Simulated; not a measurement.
# Phonons of ScZnNi in the AlB2 type

The plan: relax ScZnNi in the AlB2 type, check its phonons, and, if the lattice is stable, compute its Eliashberg function and ρ(T).

Method: DFT LDA, scalar-relativistic, plane waves, PAW; PAW set soft_1.

The structure was built from a prototype and need not be the compound's stable phase.

## Step 1: Starting point

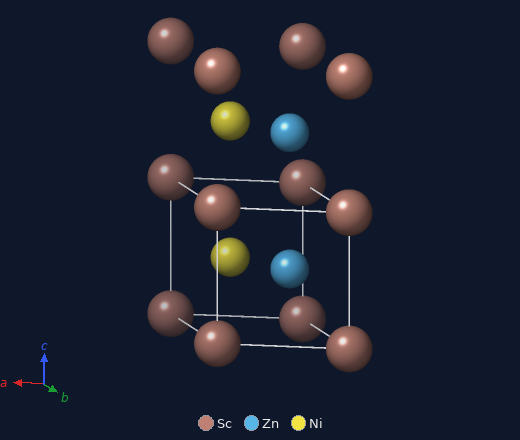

The cell as given, from a free direction (scandium pink, zinc blue, nickel yellow). 1×1×2 cells are drawn. Some periodic images of atoms are drawn too.

## Step 2: Relaxing cell and atoms

Lattice constant and positions set the bands and the force constants, so the cell is relaxed first.

Input file input.yaml:

```yaml
crystal:
  lattice:
    - [3.82931, 0.0, 0.0]
    - [-1.91466, 3.31628, 0.0]
    - [0.0, 0.0, 4.02078]
  atoms:
    - { symbol: Sc, position: [0.0, 0.0, 0.0] }
    - { symbol: Zn, position: [0.33333333, 0.66666667, 0.5] }
    - { symbol: Ni, position: [0.66666667, 0.33333333, 0.5] }
kpoints:
  mp_grid: { grid: [9, 9, 8] }
hamiltonian:
  xc: lda
  pseudopotentials: { kind: paw, paw: { folder: soft_1 }, xc_functional: pbe }
scf:
  occupations: { method: gaussian, width: 0.1 }
output:
  forces: true
  stress: true
  eigenvalues: true
relax:
  adjacent_minimum: "off"
  f_tol: 0.005
  max_steps: 80
  cell: { stress_tol: 0.05 }
```

Launch:

```
dft run input.yaml --threads 4 --pin off --max-ram 12288MiB --backend cpu --events-out ev --progress --plain --runs-dir out
```

Numbers of over 12 decimals in the logs are rounded to 6 here.

Output:

```text
Engine: dft, aarch64-unknown-linux-gnu
Pseudopotentials: kind: paw
Pseudopotential: Sc, paw, valence charge 11, recommended cutoff 420 eV (normal), soft_1/Sc.paw
Pseudopotential: Zn, paw, valence charge 12, recommended cutoff 420 eV (normal), soft_1/Zn.paw
Pseudopotential: Ni, paw, valence charge 18, recommended cutoff 420 eV (normal), soft_1/Ni.paw
Functional definition: SPW92
  exchange = slater_x
  correlation = pw_c
Crystal: 3 atoms, lattice volume = 51.060 Å³
Basis set: ecut = 420 eV, 985 PW (Γ)
Bands: 25, of which v1, the nominal top of the filled ones, is band 21 counted from 1 (20 counted from 0)
Symmetry: 12 space group operations
Space group: P-6m2 (ITA 187), of the structure as read, at distance tolerance 3.7e-5 Å
k-points: 60 of 648 (time reversal used)
Non-local potential: Sc, projectors of the file, l = 0: 3, l = 1: 2, l = 2: 3, l = 3: 1
Non-local potential: Zn, projectors of the file, l = 0: 2, l = 1: 2, l = 2: 3, l = 3: 1
Non-local potential: Ni, projectors of the file, l = 0: 3, l = 1: 2, l = 2: 3, l = 3: 1
PAW form: soft (Blöchl's): semilocal exchange-correlation on the pseudo side does not see the compensation charge
PAW frozen core: Sc, regenerated for the run's functional, and the local potential with it (the file was generated under x = pbe(κ = 0.804, μ = 0.219515), c = pbe(β = 0.066725))
PAW frozen core: Zn, regenerated for the run's functional, and the local potential with it (the file was generated under x = pbe(κ = 0.804, μ = 0.219515), c = pbe(β = 0.066725))
PAW frozen core: Ni, regenerated for the run's functional, and the local potential with it (the file was generated under x = pbe(κ = 0.804, μ = 0.219515), c = pbe(β = 0.066725))
PAW one-centre angular grid: Sc, 590 points (default); XC on 64 Gauss nodes
PAW one-centre angular grid: Zn, 590 points (default); XC on 64 Gauss nodes
PAW one-centre angular grid: Ni, 590 points (default); XC on 64 Gauss nodes
Initial density: superposition of atomic densities (chi_scale 0.1, normalization cell, long waves kept (reshape's long-wave potential 0.00 eV rms))
Initial wavefunctions: pseudopotential atomic-orbital guess
Functional: x = slater, c = lda
SCF iter   1: F=—  HF=-11109.650168 eV  |F-HF|=—  |Δ(HF+E_count)|=         —  Δρ=6.85e-2  dr2=2.60e0  ethr=3.10e-3  ⟨swp⟩=5.2  Hψ=6218  notcnv=0
preconditioner: auto → Kerker (q_TF=auto, 2.630 Å⁻¹)  [metal: Δε(μ)=0.008 eV  Ē_g=10.148 eV  σ=0.100 eV  W_gap=0.05  n_scr=20 (ndim 8)  ℏωp=28.9 eV  f_vac=0.000  D(μ)=2.78/eV (n_scr^D=22)]
SCF iter   2: F=—  HF=-11109.247181 eV  |F-HF|=—  |Δ(HF+E_count)|=   4.03e-1  Δρ=2.43e-2  dr2=5.79e-1  ethr=3.10e-3  ⟨swp⟩=2.0  Hψ=2968  notcnv=0  defer=23
SCF iter   3: F=—  HF=-11109.136583 eV  |F-HF|=—  |Δ(HF+E_count)|=   1.11e-1  Δρ=1.72e-2  dr2=2.49e-1  ethr=1.41e-3  ⟨swp⟩=2.0  Hψ=2956  notcnv=0  defer=22
SCF iter   4: F=—  HF=-11109.087462 eV  |F-HF|=—  |Δ(HF+E_count)|=   4.91e-2  Δρ=5.31e-3  dr2=6.34e-3  ethr=6.07e-4  ⟨swp⟩=2.0  Hψ=2470  notcnv=0  defer=22
SCF iter   5: F=—  HF=-11109.090250 eV  |F-HF|=—  |Δ(HF+E_count)|=   2.79e-3  Δρ=2.05e-3  dr2=2.06e-3  ethr=1.55e-5  ⟨swp⟩=2.1  Hψ=3363  notcnv=0  defer=17
SCF iter   6: F=—  HF=-11109.089825 eV  |F-HF|=—  |Δ(HF+E_count)|=   4.25e-4  Δρ=3.36e-4  dr2=1.12e-4  ethr=5.02e-6  ⟨swp⟩=2.1  Hψ=1975  notcnv=0  defer=17
SCF iter   7: F=—  HF=-11109.089846 eV  |F-HF|=—  |Δ(HF+E_count)|=   2.11e-5  Δρ=5.24e-4  dr2=1.22e-4  ethr=2.74e-7  ⟨swp⟩=2.0  Hψ=2717  notcnv=0  defer=17
SCF iter   8: F=—  HF=-11109.089841 eV  |F-HF|=—  |Δ(HF+E_count)|=   5.22e-6  Δρ=1.20e-4  dr2=6.09e-6  ethr=2.74e-7  ⟨swp⟩=2.2  Hψ=2157  notcnv=0  defer=17
SCF iter   9: F=—  HF=-11109.089824 eV  |F-HF|=—  |Δ(HF+E_count)|=   1.70e-5  Δρ=7.47e-5  dr2=2.96e-6  ethr=1.48e-8  ⟨swp⟩=2.0  Hψ=1947  notcnv=0  defer=17
SCF iter  10: F=—  HF=-11109.089823 eV  |F-HF|=—  |Δ(HF+E_count)|=   3.23e-7  Δρ=1.36e-5  dr2=1.02e-7  ethr=7.22e-9  ⟨swp⟩=2.6  Hψ=2465  notcnv=0  defer=17
SCF iter  11: F=-11109.089823 eV  HF=-11109.089823 eV  |F-HF|=5.68e-9  |Δ(HF+E_count)|=   5.07e-8  Δρ=2.94e-6  dr2=5.25e-9  ethr=2.44e-10  ⟨swp⟩=5.4  Hψ=5771  notcnv=0
SCF 1 converged in 11 iterations: F = -11109.089823 eV  dr2 = 5.25e-9
  greatest PAW one-centre occupation: 1.001 electrons in one spin orbital (limit 2), on the Ni atom at site 2 (counted from 0), in its partial waves of l = 1
relax step   1: F+E_penalty+E_count = -11109.08982334 eV  Δ(F+E_penalty+E_count) = +0.000e0 eV  max|allowed force component| = 1.110e-16 eV/Å  Δτ_max = 0.0000 Å  P = -4.423 GPa  Ω = 51.060 Å³  (11 SCF iters, dr2 threshold 1.00e-7 eV, accepted)
Crystal: 3 atoms, lattice volume = 48.878 Å³
Basis set: ecut = 420 eV, 913 PW (Γ)
Initial density: handed on by an earlier stage of this run
Initial wavefunctions: those handed on with the density
iter 1 solved again at ethr=9.68e-5 eV; its pass at ethr=3.10e-3 eV (dr2=3.97e-2 eV) is discarded
SCF iter   1: F=—  HF=-11109.325822 eV  |F-HF|=—  |Δ(HF+E_count)|=         —  Δρ=9.86e-3  dr2=3.93e-2  ethr=9.68e-5  ⟨swp⟩=1.0  Hψ=9465  notcnv=0
preconditioner: auto → Kerker (q_TF=auto, 2.650 Å⁻¹)  [metal: Δε(μ)=0.030 eV  Ē_g=10.552 eV  σ=0.100 eV  W_gap=0.16  n_scr=20 (ndim 8)  ℏωp=29.6 eV  f_vac=0.000  D(μ)=3.00/eV (n_scr^D=28)]
SCF iter   2: F=—  HF=-11109.321436 eV  |F-HF|=—  |Δ(HF+E_count)|=   4.39e-3  Δρ=3.19e-3  dr2=6.50e-3  ethr=9.59e-5  ⟨swp⟩=1.4  Hψ=1661  notcnv=0
SCF iter   3: F=—  HF=-11109.320161 eV  |F-HF|=—  |Δ(HF+E_count)|=   1.27e-3  Δρ=1.55e-3  dr2=1.56e-3  ethr=1.58e-5  ⟨swp⟩=2.0  Hψ=2057  notcnv=0
SCF iter   4: F=—  HF=-11109.319723 eV  |F-HF|=—  |Δ(HF+E_count)|=   4.38e-4  Δρ=7.36e-4  dr2=3.33e-4  ethr=3.81e-6  ⟨swp⟩=2.0  Hψ=2240  notcnv=0
SCF iter   5: F=—  HF=-11109.319637 eV  |F-HF|=—  |Δ(HF+E_count)|=   8.60e-5  Δρ=3.80e-4  dr2=7.12e-5  ethr=8.13e-7  ⟨swp⟩=2.0  Hψ=2238  notcnv=0
SCF iter   6: F=—  HF=-11109.319607 eV  |F-HF|=—  |Δ(HF+E_count)|=   3.02e-5  Δρ=8.41e-5  dr2=3.11e-6  ethr=1.74e-7  ⟨swp⟩=2.2  Hψ=1872  notcnv=0
SCF iter   7: F=-11109.319608 eV  HF=-11109.319608 eV  |F-HF|=9.27e-8  |Δ(HF+E_count)|=   5.92e-7  Δρ=2.82e-5  dr2=2.46e-7  ethr=7.32e-10  ⟨swp⟩=4.5  Hψ=7474  notcnv=0
SCF 2 converged in 7 iterations: F = -11109.319608 eV  dr2 = 2.46e-7
relax step   2: F+E_penalty+E_count = -11109.31960757 eV  Δ(F+E_penalty+E_count) = -2.298e-1 eV  max|allowed force component| = 4.009e-17 eV/Å  Δτ_max = 0.0000 Å  P = -2.096 GPa  Ω = 48.878 Å³  energy of the carried Pulay correction = +4.836e-4 eV  (7 SCF iters, dr2 threshold 3.00e-7 eV, accepted)
Crystal: 3 atoms, lattice volume = 47.880 Å³
Basis set: ecut = 420 eV, 949 PW (Γ)
[...]
relax step   5: F+E_penalty+E_count = -11109.79851711 eV  Δ(F+E_penalty+E_count) = -1.154e-1 eV  max|allowed force component| = 9.869e-17 eV/Å  Δτ_max = 0.0000 Å  P = -0.638 GPa  Ω = 45.156 Å³  energy of the carried Pulay correction = +1.288e-3 eV  (8 SCF iters, dr2 threshold 3.00e-7 eV, accepted)
relax step   6: F+E_penalty+E_count = -11109.83465392 eV  Δ(F+E_penalty+E_count) = -3.614e-2 eV  max|allowed force component| = 8.635e-17 eV/Å  Δτ_max = 0.0000 Å  P = +1.010 GPa  Ω = 43.659 Å³  energy of the carried Pulay correction = +1.647e-3 eV  (7 SCF iters, dr2 threshold 3.00e-7 eV, accepted)
relax step   7: F+E_penalty+E_count = -11109.83756797 eV  Δ(F+E_penalty+E_count) = -2.914e-3 eV  max|allowed force component| = 6.476e-17 eV/Å  Δτ_max = 0.0000 Å  P = -0.092 GPa  Ω = 43.833 Å³  energy of the carried Pulay correction = +1.588e-3 eV  (6 SCF iters, dr2 threshold 3.00e-7 eV, accepted)
relax step   8: F+E_penalty+E_count = -11109.84014455 eV  Δ(F+E_penalty+E_count) = -2.577e-3 eV  max|allowed force component| = 1.850e-17 eV/Å  Δτ_max = 0.0000 Å  P = -0.526 GPa  Ω = 43.605 Å³  energy of the carried Pulay correction = +1.635e-3 eV  (6 SCF iters, dr2 threshold 3.00e-7 eV, accepted)
relax step   9: F+E_penalty+E_count = -11109.83463830 eV  Δ(F+E_penalty+E_count) = +5.506e-3 eV  max|allowed force component| = 5.089e-17 eV/Å  Δτ_max = 0.0000 Å  P = -0.186 GPa  Ω = 43.029 Å³  energy of the carried Pulay correction = +1.774e-3 eV  (7 SCF iters, dr2 threshold 3.00e-7 eV, rejected (line search))
relax step  10: F+E_penalty+E_count = -11109.84076220 eV  Δ(F+E_penalty+E_count) = -6.177e-4 eV  max|allowed force component| = 3.701e-17 eV/Å  Δτ_max = 0.0000 Å  P = +0.074 GPa  Ω = 43.253 Å³  energy of the carried Pulay correction = +1.726e-3 eV  (10 SCF iters, accepted)
relax step  11: F+E_penalty+E_count = -11109.84079465 eV  Δ(F+E_penalty+E_count) = -3.245e-5 eV  max|allowed force component| = 8.327e-17 eV/Å  Δτ_max = 0.0000 Å  P = +0.005 GPa  Ω = 43.337 Å³  energy of the carried Pulay correction = +1.706e-3 eV  (6 SCF iters, dr2 threshold 9.60e-8 eV, accepted)
relax step  12: F+E_penalty+E_count = -11109.84081066 eV  Δ(F+E_penalty+E_count) = -1.601e-5 eV  max|allowed force component| = 9.252e-17 eV/Å  Δτ_max = 0.0000 Å  P = +0.002 GPa  Ω = 43.319 Å³  energy of the carried Pulay correction = +1.710e-3 eV  (6 SCF iters, dr2 threshold 8.04e-9 eV, accepted)
relax step  13: F+E_penalty+E_count = -11109.84343645 eV  Δ(F+E_penalty+E_count) = -2.626e-3 eV  max|allowed force component| = 8.327e-17 eV/Å  Δτ_max = 0.0000 Å  P = +0.183 GPa  Ω = 43.319 Å³  stress off target by 2.86e-1 GPa  SCF on the basis re-selected at this cell (its energy is not comparable with the rows above)  (6 SCF iters)
relax step  14: F+E_penalty+E_count = -11109.84353606 eV  Δ(F+E_penalty+E_count) = -9.961e-5 eV  max|allowed force component| = 8.943e-17 eV/Å  Δτ_max = 0.0000 Å  P = +0.008 GPa  Ω = 43.338 Å³  energy of the carried Pulay correction = -7.100e-6 eV  (6 SCF iters, dr2 threshold 2.04e-7 eV, accepted)
iter 1 solved again at ethr=1.99e-6 eV; its pass at ethr=3.10e-3 eV (dr2=8.16e-4 eV) is discarded
SCF iter   1: F=—  HF=-11109.843525 eV  |F-HF|=—  |Δ(HF+E_count)|=         —  Δρ=5.47e-6  dr2=5.27e-9  ethr=1.99e-6  ⟨swp⟩=2.3  Hψ=9494  notcnv=0
eigensolver tolerance schedule: the retry pair's looser diagonalisation over-reported the residual by 154920.74 of it (diagonalisation noise at an unbounded share of the residual, at the tolerance the schedule requests for it); recorded, not acted on — ethr = c·dr2/N_el stays at c = 1.0e-1
preconditioner: auto → none  [metal: Δε(μ)=0.035 eV  Ē_g=10.944 eV  σ=0.100 eV  W_gap=0.19  n_scr=8 (ndim 8)  ℏωp=31.4 eV  f_vac=0.000  D(μ)=2.18/eV (n_scr^D=20)]
SCF iter   2: F=—  HF=-11109.843544 eV  |F-HF|=—  |Δ(HF+E_count)|=   1.88e-5  Δρ=4.49e-6  dr2=4.02e-9  ethr=1.28e-11  ⟨swp⟩=3.6  Hψ=4171  notcnv=0
SCF iter   3: F=—  HF=-11109.843544 eV  |F-HF|=—  |Δ(HF+E_count)|=  5.77e-10  Δρ=1.76e-6  dr2=3.25e-10  ethr=9.80e-12  ⟨swp⟩=2.0  Hψ=1984  notcnv=0
SCF iter   4: F=—  HF=-11109.843544 eV  |F-HF|=—  |Δ(HF+E_count)|=  1.07e-10  Δρ=1.15e-6  dr2=3.16e-10  ethr=1.00e-12  ⟨swp⟩=2.0  Hψ=2703  notcnv=0
SCF iter   5: F=—  HF=-11109.843544 eV  |F-HF|=—  |Δ(HF+E_count)|=  4.00e-11  Δρ=4.57e-7  dr2=5.78e-11  ethr=1.00e-12  ⟨swp⟩=2.5  Hψ=1993  notcnv=0
SCF iter   6: F=-11109.843544 eV  HF=-11109.843544 eV  |F-HF|=3.64e-12  |Δ(HF+E_count)|=  9.09e-12  Δρ=1.27e-7  dr2=4.32e-12  ethr=1.00e-12  ⟨swp⟩=5.4  Hψ=6728  notcnv=0
SCF 15 converged in 6 iterations: F = -11109.843544 eV  dr2 = 4.32e-12
relax step  15: F+E_penalty+E_count = -11109.84354413 eV  Δ(F+E_penalty+E_count) = -8.064e-6 eV  max|allowed force component| = 6.322e-17 eV/Å  Δτ_max = 0.0000 Å  P = +0.008 GPa  Ω = 43.338 Å³  stress off target by 9.57e-3 GPa  SCF on the basis re-selected at this cell (its energy is not comparable with the rows above)  (6 SCF iters)
basis re-selected at this cell: Δ(F+E_penalty+E_count) = -8.064e-6 eV, ΔP = +0.000 GPa vs the last step (what re-selecting the basis moved, of the pressure what is left beyond the Pulay correction that the steps carried, after the strain that the cell walked since its last selection, with what the two solves' SCF thresholds leave and, on support functions, any second-order correction that the steps lacked; it is no m [...]
SCF converged after 6 iterations
Free energy (F): -11109.843544 eV
Harris-Foulkes:  -11109.843544 eV  (|F-HF|=3.64e-12)
Internal energy: -11109.832650 eV  (E = F + TS)
E sigma→0 (E₀):  -11109.838097 eV
Entropy (-TS):   -0.010895 eV (-3.632 meV/atom)
Fermi energy:    13.330734 eV
--- Per-component energies (eV) ---
  E_band       = -406.186010
  E_kinetic    = 702.789829
  E_local      = -5864.909021  (includes V_loc(G=0)·N_el)
  E_nonlocal   = 850.128726
  E_hartree    = 2701.851767
  E_xc         = -278.053847
  E_vxc        = -306.266881  (∫ρ·V_xc dr)
  E_paw        = -4357.821510  (= ΣΔE_a)
  E_vpaw       = -1191.632678  (= ΣTr[D̂ρ^β])
  E_aug_tail   = 0.000607  (compensation charges beyond the density's cutoff)
  E_ewald      = -4866.115389
  E_core_change = 2.296188  (= ΣΔE_core)
  E_smearing   = -0.010895  (= −TS)
  E_closure    = -0.000000  (closes the sum)
  Σ components = -11109.843544   (vs F -11109.843544, Δ=0.00e0)
--- Forces (eV/Å), atoms counted from 1 ---
  atom   1  Sc     0.00000000     0.00000000     0.00000000
  atom   2  Zn    -0.00000000    -0.00000000     0.00000000
  atom   3  Ni    -0.00000000    -0.00000000     0.00000000
  max |Σ_I F_I| component: 7.86e-17 eV/Å
--- Stress (GPa, compression-positive) ---
        0.009569       0.000000       0.000000
       -0.000000       0.009569       0.000000
        0.000000       0.000000       0.005316
  P = ⅓ Tr σ = 0.0082 GPa (0.082 kbar)
--- Band table (eV; the first three rows and the last of 60) ---
  k-point 0: bands = [... 17 lower, 12.0433, 12.0433, 13.2220, 13.2220, 13.6969, 16.8902, 16.8902, 18.2769]
  k-point 1: bands = [... 17 lower, 11.8726, 11.8726, 13.5728, 13.5728, 13.9740, 16.3649, 16.3649, 18.3957]
  k-point 2: bands = [... 17 lower, 11.5719, 11.5719, 14.2869, 14.3794, 14.3794, 15.6217, 15.6217, 18.0444]
  k-point 59: bands = [... 17 lower, 11.7423, 11.8382, 13.0985, 13.2313, 13.6105, 13.9924, 16.9281, 17.5925]
--- Relaxed structure (13 steps of the walk, 12 accepted, 2 SCFs on fresh bases) ---
  F+E_penalty+E_count = -11109.84354413 eV   max|allowed force component| = 6.322e-17 eV/Å   (the final SCF, on the basis selected at the relaxed cell)
  cell:  # Å, volume = 43.3383 Å³
    - [4.134377, 3.1167279892668102e-6, 0.0]
    - [-2.067191, 3.580474, 0.0]
    - [0.0, 0.0, 2.927663]
  atoms:
    - { symbol: Sc, position: [0, 0, 0.0] }
    - { symbol: Zn, position: [0.333333, 0.666667, 0.5] }
    - { symbol: Ni, position: [0.666667, 0.333333, 0.5] }
```

Elapsed: 43 s, on 4 threads of Arm Neoverse V1, shared host; peak memory 0.46 GiB.

This run has no spin polarisation, although Ni can carry a moment.

Relaxation path:

```csv
step,energy less that of the first step (eV),largest force component (eV/Å),pressure (GPa),volume (Å³)
1,0.0000,0.0000,-4.42,51.06
2,-0.2298,0.0000,-2.10,48.88
3,-0.4424,0.0000,-2.45,47.88
4,-0.5933,0.0000,0.10,45.92
5,-0.7087,0.0000,-0.64,45.16
6,-0.7448,0.0000,1.01,43.66
7,-0.7477,0.0000,-0.09,43.83
8,-0.7503,0.0000,-0.53,43.61
9,-0.7448,0.0000,-0.19,43.03
10,-0.7509,0.0000,0.07,43.25
11,-0.7510,0.0000,0.00,43.34
12,-0.7510,0.0000,0.00,43.32
13*,-0.7536,0.0000,0.18,43.32
14,-0.7537,0.0000,0.01,43.34
15*,-0.7537,0.0000,0.01,43.34
```

Relaxation steps marked * repeat the geometry before them on a plane-wave basis chosen anew for their cell, so energy and pressure can jump there. Relaxation step 9 was tried and not accepted.

Forces are held to the 12 operations that the run works with; a distortion that breaks them can't arise in this run.

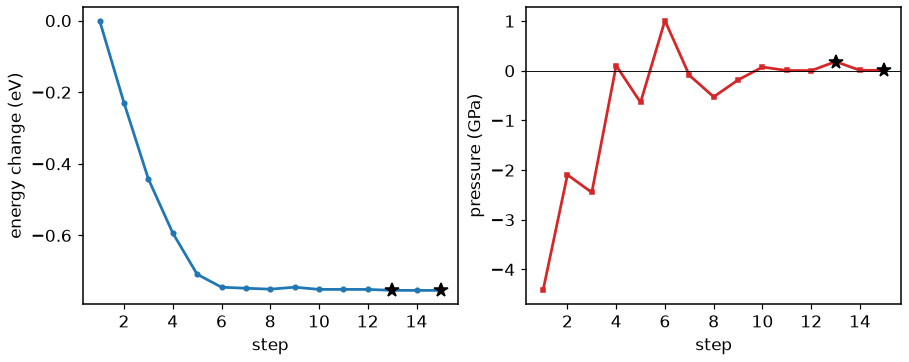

Energy and pressure along the relaxation. Stars mark steps on a basis chosen anew.

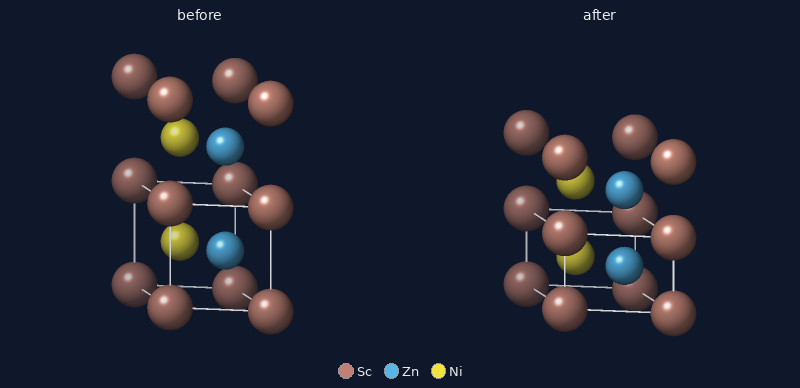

Before and after, at one scale.

```csv
cell as run,before,after,change
a (Å),3.829,4.134,+8.0 %
b (Å),3.829,4.134,+8.0 %
c (Å),4.021,2.928,-27.2 %
volume (Å³/atom),17.02,14.45,-15.1 %
```

Final coordinates:

```xyz
3
Lattice="4.1344 0.0000 0.0000 -2.0672 3.5805 0.0000 0.0000 0.0000 2.9277" Properties=species:S:1:pos:R:3 pbc="T T T"
Sc    0.0000    0.0000    0.0000
Zn    0.0000    2.3870    1.4638
Ni    2.0672    1.1935    1.4638
```

Numbers from this step:

```
pressure          : 0.008151 GPa
volume per atom   : 14.45 Å³/atom
metallic on mesh  : yes
gap on the k-mesh : 0 eV
```

The largest force is now zero by symmetry and the largest stress component 0.0096 GPa.

## Step 3: Relaxation

The cell moved far, so the relaxation is started again from the new cell to confirm it.

input.yaml, the sections that differ from step 2:

```yaml
crystal:
  lattice:
    - [4.1343769157, 3.1167e-06, 0.0]
    - [-2.067191157, 3.5804738794, 0.0]
    - [0.0, 0.0, 2.927662707]
  atoms:
    - { symbol: Sc, position: [0.0, 0.0, 0.0] }
    - { symbol: Zn, position: [0.3333333333, 0.6666666667, 0.5] }
    - { symbol: Ni, position: [0.6666666667, 0.3333333333, 0.5] }
kpoints:
  mp_grid: { grid: [9, 9, 10] }
# hamiltonian, scf, output, relax: as in step 2
```

Output:

```text
[the first part of the log is left out]
  E_paw        = -4358.029621  (= ΣΔE_a)
  E_vpaw       = -1192.044530  (= ΣTr[D̂ρ^β])
  E_aug_tail   = 0.000635  (compensation charges beyond the density's cutoff)
  E_ewald      = -4847.451507
  E_core_change = 2.296188  (= ΣΔE_core)
  E_smearing   = -0.012187  (= −TS)
  E_closure    = 0.000000  (closes the sum)
  Σ components = -11109.847595   (vs F -11109.847595, Δ=0.00e0)
[...]
--- Stress (GPa, compression-positive) ---
       -0.000399      -0.000000       0.000000
       -0.000000      -0.000399       0.000000
        0.000000       0.000000       0.009997
  P = ⅓ Tr σ = 0.0031 GPa (0.031 kbar)
--- Band table (eV; the first three rows and the last of 72) ---
[...]
--- Relaxed structure (5 steps of the walk, 5 accepted, 1 SCFs on fresh bases) ---
[...]
cell:  # Å, volume = 43.6692 Å³
    - [4.111906, 3.099765361986966e-6, 0.0]
    - [-2.055956, 3.561014, 0.0]
    - [0.0, 0.0, 2.982349]
  atoms:
    - { symbol: Sc, position: [0, 0, 0.0] }
    - { symbol: Zn, position: [0.333333, 0.666667, 0.500000] }
    - { symbol: Ni, position: [0.666667, 0.333333, 0.500000] }
```

Wall time 14 s (4 threads); peak memory 0.46 GiB; 53 s of CPU time.

Step by step:

```csv
step,energy less that of the first step (eV),largest force component (eV/Å),pressure (GPa),volume (Å³)
1,0.0000,0.0000,0.08,43.34
2,-0.0010,0.0000,-0.13,43.50
3,-0.0020,0.0000,0.38,43.57
4,-0.0021,0.0000,-0.06,43.70
5,-0.0022,0.0000,0.00,43.67
6,-0.0022,0.0000,0.00,43.67
```

The log counts 1 steps on a newly chosen plane-wave basis, not all of them marked here; energy and pressure can jump at such steps.

```csv
"conventional cell, symmetrised",before,after,change
a (Å),4.134,4.112,-0.5 %
b (Å),4.134,4.112,-0.5 %
c (Å),2.928,2.982,+1.9 %
volume (Å³/atom),14.45,14.56,+0.8 %
```

Final coordinates:

```xyz
3
Lattice="4.1119 0.0000 0.0000 -2.0560 3.5610 0.0000 0.0000 0.0000 2.9823" Properties=species:S:1:pos:R:3 pbc="T T T"
Sc    0.0000    0.0000    0.0000
Zn    0.0000    2.3740    1.4912
Ni    2.0560    1.1870    1.4912
```

Numbers from this step:

```
pressure        : 0.003066 GPa
volume per atom : 14.56 Å³/atom
```

The largest force is now zero by symmetry and the largest stress component 0.0100 GPa.

(Part 1 of 3 ends here.)

[Logs are printed without paths, hosts, clocks, repeated set-up lines and the standing remarks that a program may print on its own settings, such as how far it seeks lower states.]

[Hosts, paths, dates, database ids (printed as entryN), source tags and the programs' standing remarks are cut or masked in the printed files.]
